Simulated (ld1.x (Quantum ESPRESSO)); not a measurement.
**A TM potential for Bi, from input to tests**

Do these settings give a usable potential? It is generated, then checked for transferability, scattering, ghosts and hardness.

Program: ld1.x (Quantum ESPRESSO) 7.5. Reference atom: LDA (PW92), scalar-relativistic, spherical and spin-unpolarised. All values are calculated.

## Step 1: Starting point

The settings as typed:

* element: bismuth (Bi, Z = 83)
* type: norm-conserving Troullier–Martins (Kleinman–Bylander form)
* frozen core: [Kr] 4d10 4f14
* valence charge: 23
* reference configuration: 5s2 5p6 5d10 6s2 6p3
* partial waves: 5p (bound): rc 0.95 bohr; 5d (bound): rc 1.70 bohr; 5s (bound): rc 0.85 bohr
* occupied shells without a wave: 6p, 6s
* local potential: the s channel
* core correction: Bessel-smoothed model core inside 0.50 bohr

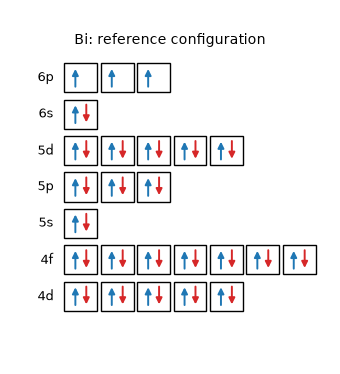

The outer shells as boxes. The arrows follow Hund's rule for the drawing; the calculation itself is spin-unpolarised.

An earlier all-electron run gives the scale for the radii.

All-electron outer shells of the reference configuration (LDA (PW92), scalar-relativistic, ld1.x):

```csv
shell,level (eV),outermost node (bohr),outermost maximum (bohr)
4d,-429.90,0.19,0.38
5s,-158.03,0.44,0.77
4f,-152.95,–,0.34
5p,-95.96,0.48,0.86
5d,-27.19,0.51,1.03
6s,-14.76,0.98,1.86
6p,-4.77,1.14,2.44
```

## Step 2: Generation

File Bi.in:

```
 &input
   title='Bi', zed=83., rel=1, dft='PW', iswitch=3,
   config='[Xe] 4f14 5d10 6s2 6p3',
   nld=3, rlderiv=1.85, eminld=-14.0, emaxld=5.0, deld=0.04
 /
 &inputp
   pseudotype=2, tm=.true., lloc=0,
   nlcc=.true., new_core_ps=.true., rcore=0.50,
   file_pseudopw='Bi.UPF', file_wfcaegen='ae.wfc', file_wfcncgen='nc.wfc', file_beta='beta', file_chi='chi'
 /
3
5P  2  1   6.00   0.00  0.95  0.95  0.0
5D  3  2  10.00   0.00  1.70  1.70  0.0
5S  1  0   2.00   0.00  0.85  0.85  0.0
 &test
   configts(1)='5s2 5p6 5d10 6s2 6p3'
 /
```

The run is started by

```console
$ ld1.x < Bi.in > Bi.out
```

Output in Bi.out (without the banner and most projector matrices):

```text
     Program LD1 v.7.5
     --------------------------- All-electron run ----------------------------

     Bi
     scalar relativistic calculation

     atomic number is 83.00
     dft =PW   lsd =0 sic =0 latt =0  beta=0.20 tr2=1.0E-14
     Exchange-correlation= PW
                           (   1   4   0   0   0   0   0)
     mesh =1283 r(mesh) = 100.09897 a.u. xmin = -7.00 dx = 0.01250
     1 Ry =  13.60569312 eV, c = 137.03599908

     n l     nl                  e(Ry)          e(Ha)          e(eV)
     1 0     1S 1( 2.00)     -6660.3034     -3330.1517    -90618.0436
     2 0     2S 1( 2.00)     -1196.7629      -598.3814    -16282.7882
     2 1     2P 1( 6.00)     -1023.9119      -511.9559    -13931.0308
     3 0     3S 1( 2.00)      -288.8577      -144.4288     -3930.1086
     3 1     3P 1( 6.00)      -239.4942      -119.7471     -3258.4842
     4 0     4S 1( 2.00)       -66.2431       -33.1215      -901.2833
     4 1     4P 1( 6.00)       -50.0690       -25.0345      -681.2237
     3 2     3D 1(10.00)      -189.8965       -94.9483     -2583.6737
     5 0     5S 1( 2.00)       -11.6149        -5.8074      -158.0282
     5 1     5P 1( 6.00)        -7.0529        -3.5265       -95.9602
     4 2     4D 1(10.00)       -31.5967       -15.7984      -429.8955
     4 3     4F 1(14.00)       -11.2413        -5.6207      -152.9463
     5 2     5D 1(10.00)        -1.9983        -0.9992       -27.1885
     6 0     6S 1( 2.00)        -1.0847        -0.5424       -14.7583
     6 1     6P 1( 3.00)        -0.3505        -0.1752        -4.7686

     final scf error:  6.4E-15 reached in  34 iterations

     Etot =  -43038.617662 Ry,  -21519.308831 Ha, -585570.224342 eV

     Ekin =   48824.710456 Ry,   24412.355228 Ha,  664294.027279 eV
     Encl = -107620.549599 Ry,  -53810.274799 Ha,-1464252.171565 eV
     Eh   =   16523.503185 Ry,    8261.751592 Ha,  224813.713649 eV
     Exc  =    -766.281704 Ry,    -383.140852 Ha,  -10425.793704 eV

     normalization and overlap integrals

     s(1S/1S) =  1.000000  <r> =   0.0158  <r2> =    0.0003  r(max) =   0.0096
     s(2S/2S) =  1.000000  <r> =   0.0665  <r2> =    0.0052  r(max) =   0.0561
     s(2P/2P) =  1.000000  <r> =   0.0606  <r2> =    0.0045  r(max) =   0.0471
     s(3S/3S) =  1.000000  <r> =   0.1717  <r2> =    0.0337  r(max) =   0.1582
     s(3P/3P) =  1.000000  <r> =   0.1738  <r2> =    0.0350  r(max) =   0.1582
     s(4S/4S) =  1.000000  <r> =   0.3773  <r2> =    0.1606  r(max) =   0.3565
     s(4P/4P) =  1.000000  <r> =   0.4029  <r2> =    0.1844  r(max) =   0.3748
     s(3D/3D) =  1.000000  <r> =   0.1575  <r2> =    0.0290  r(max) =   0.1295
     s(5S/5S) =  1.000000  <r> =   0.8299  <r2> =    0.7716  r(max) =   0.7739
     s(5P/5P) =  1.000000  <r> =   0.9475  <r2> =    1.0123  r(max) =   0.8553
     s(4D/4D) =  1.000000  <r> =   0.4227  <r2> =    0.2062  r(max) =   0.3795
     s(4F/4F) =  1.000000  <r> =   0.4411  <r2> =    0.2322  r(max) =   0.3434
     s(5D/5D) =  1.000000  <r> =   1.2359  <r2> =    1.7705  r(max) =   1.0316
     s(6S/6S) =  1.000000  <r> =   2.1659  <r2> =    5.3143  r(max) =   1.8564
     s(6P/6P) =  1.000000  <r> =   3.0421  <r2> =   10.7283  r(max) =   2.4441

     ------------------------ End of All-electron run ------------------------

     --------------------- Generating NC pseudopotential ---------------------

      Generating local pot.: lloc=0, matching radius rcloc =   0.8500

      Computing core charge for nlcc:

       r > 0.51 : true rho core
      Core charge pseudized with two Bessel functions
      Integrated core pseudo-charge :  49.11

      Wfc   5P  rcut= 0.957  Using Troullier-Martins method

      Wfc   5D  rcut= 1.701  Using Troullier-Martins method

     ------------------- End of pseudopotential generation -------------------

     [... the all-electron block is printed once more ...]


     Computing logarithmic derivative in   1.84491
     Computing logarithmic derivative in   1.84491
     Computing the partial wave expansion
       no projector for channel:   0
     R is outside the sphere for l=    1 j= 0.00
     R is outside the sphere for l=    2 j= 0.00

     ---------------------- Testing the pseudopotential ----------------------

     Bi
     scalar relativistic calculation

     atomic number is 83.00   valence charge is 23.00
     dft =PW   lsd =0 sic =0 latt =0  beta=0.20 tr2=1.0E-14
     mesh =1283 r(mesh) = 100.09897 xmin = -7.00 dx = 0.01250

     n l     nl             e AE (Ry)        e PS (Ry)    De AE-PS (Ry)
     1 0     5S   1( 2.00)      -11.61486      -11.61523        0.00037
     2 1     5P   1( 6.00)       -7.05294       -7.05313        0.00018
     3 2     5D   1(10.00)       -1.99832       -1.99833        0.00001
     2 0     6S   1( 2.00)       -1.08471       -1.10961        0.02490  !
     3 1     6P   1( 3.00)       -0.35049       -0.35532        0.00483

     eps = 6.2E-15  iter = 15

     Etot =  -43038.617662 Ry,  -21519.308831 Ha, -585570.224342 eV
     Etotps =  -705.633683 Ry,    -352.816842 Ha,   -9600.635351 eV

     Ekin =     133.125149 Ry,      66.562575 Ha,    1811.259928 eV
     Encl =    -887.555653 Ry,    -443.777827 Ha,  -12075.809845 eV
     Ehrt =     352.447867 Ry,     176.223933 Ha,    4795.297518 eV
     Ecxc =    -316.486813 Ry,    -158.243407 Ha,   -4306.022460 eV
     (Ecc =    -271.677254 Ry,    -135.838627 Ha,   -3696.357347 eV)
     Epseu=      12.835767 Ry,       6.417884 Ha,     174.639510 eV

     ---------------------- End of pseudopotential test ----------------------
```

It took 2.4 s on 1 thread of Neoverse-V1, shared host. (Generation and the later configuration tests together.)

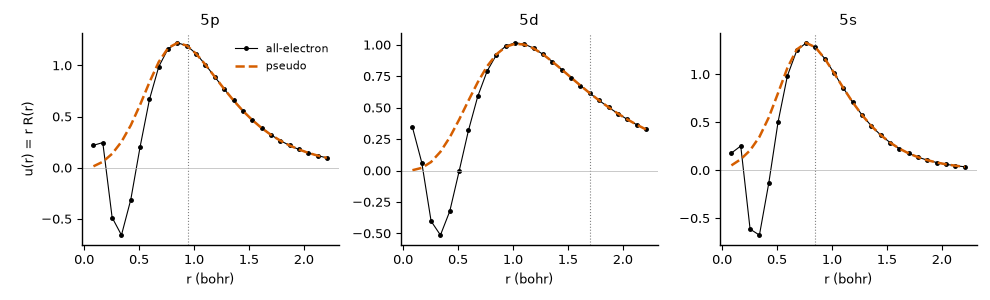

Bound waves of the atom and their pseudo partners (5p, 5d, 5s), with the matching radii dotted. The curves join 26 sampled radii, too few to resolve the innermost nodes.

(Continued in part 2 of 2.)
